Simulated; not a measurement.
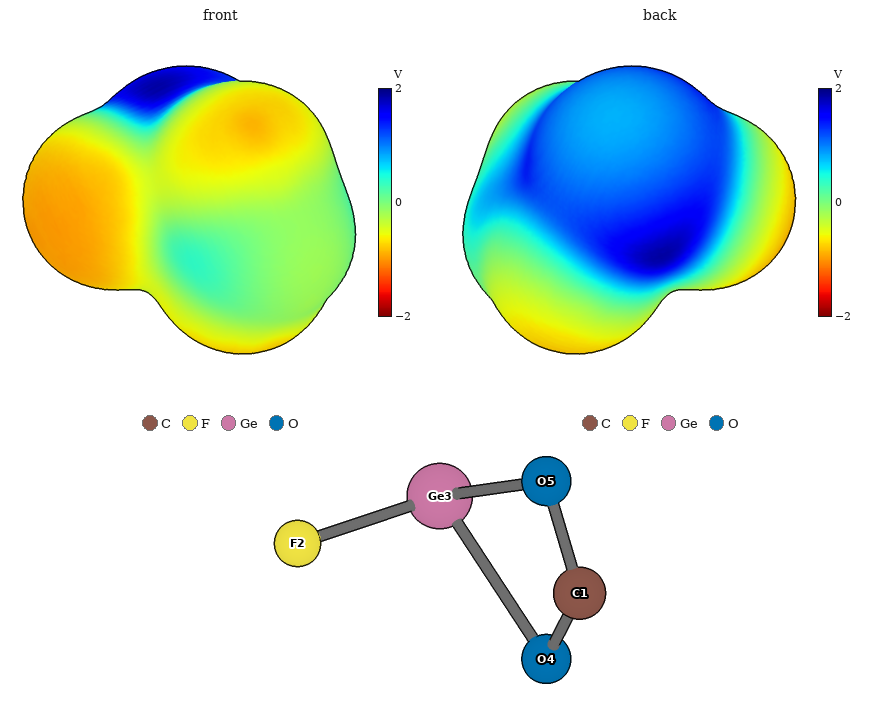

*CFGeO$_{2}$ (SMILES [F][Ge]1[O][C][O]1) (doublet). The molecular electrostatic potential painted on the density surface at 0.001 e/bohr³, seen from the front and from behind; red is negative and blue positive. The bare structure is drawn below in the same view.*

Geometry: PBE0-D3(BJ)/pcseg-1.

Level of theory: isolated molecule in a Gaussian basis; Kohn-Sham density functional theory, functional PBE0.

```xyz
5

C    -0.5581    0.7303   -2.0721
F     1.6879   -0.1389   -0.0701
Ge   -0.0454   -0.5108   -0.0338
O    -0.2558   -0.4720   -2.1829
O    -0.6195    1.3396   -0.9886
```

### Which sites attract a positive test charge, and which a negative one?

A positive charge is drawn to the negative regions and a negative charge to the positive ones. The most negative region (about −1.0 V) lies over F2, the most positive (about +1.8 V) over Ge3.

### How polar is the molecule by this calculation?

Its dipole moment is 2.61 D.

The run behind this (5 atoms in its input) took 20 s of wall time on one thread of Intel Xeon Platinum 8488C (Sapphire Rapids). Launch command: `dft run input.yaml --threads 1 --pin off --max-ram 2610MiB --events-out events.jsonl --progress --plain --runs-dir runs`. The host was shared, and the program was a development build.
